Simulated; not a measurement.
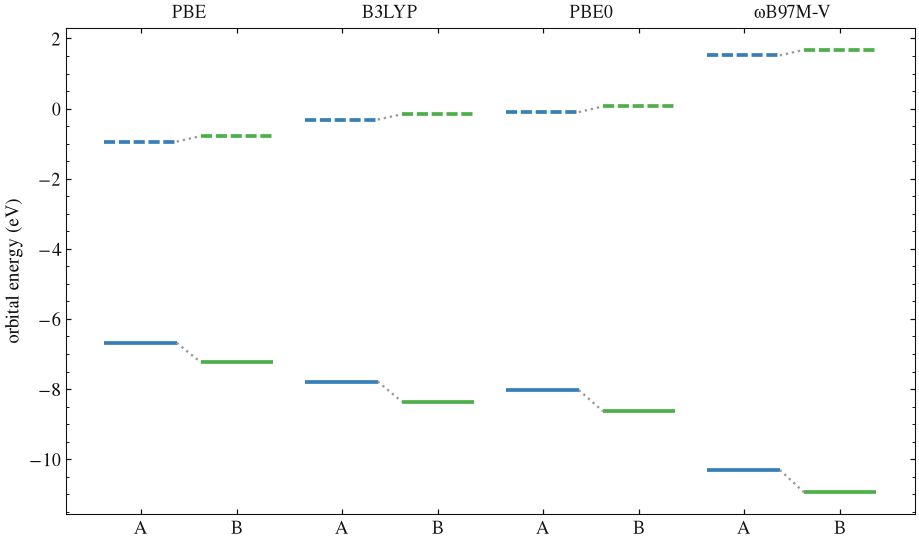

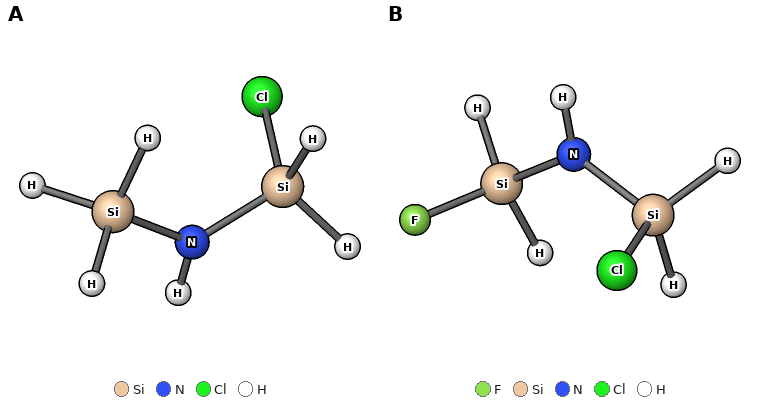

One change: A, Si₂NH₆Cl (SMILES [SiH3]N[SiH2]Cl), becomes B, Si₂NH₅ClF (SMILES F[SiH2]N[SiH2]Cl). H on Si is replaced by F. HOMO (solid) and LUMO (dashed) computed in def2-TZVPP at PBE0-D4/def2-TZVP geometries, both minima by their frequencies, gas phase. Empty levels above zero depend strongly on the basis.

**What does the change do to HOMO and LUMO?**

PBE: the HOMO falls by 0.55 eV, the LUMO rises by 0.16 eV, and the separation goes from 5.74 to 6.45 eV. B3LYP: the HOMO falls by 0.57 eV, the LUMO rises by 0.15 eV, and the separation goes from 7.47 to 8.20 eV. PBE0: the HOMO falls by 0.60 eV, the LUMO rises by 0.16 eV, and the separation goes from 7.93 to 8.69 eV. ωB97M-V: the HOMO falls by 0.64 eV, the LUMO rises by 0.16 eV, and the separation goes from 11.82 to 12.62 eV.

**Do the functionals agree on the effect?**

They agree on the direction for both levels; the HOMO shift lies between −0.64 and −0.55 eV and the LUMO shift between 0.15 and 0.16 eV, while the separations themselves differ by up to 6.2 eV between functionals.

Caveats: one conformer of each flexible molecule.
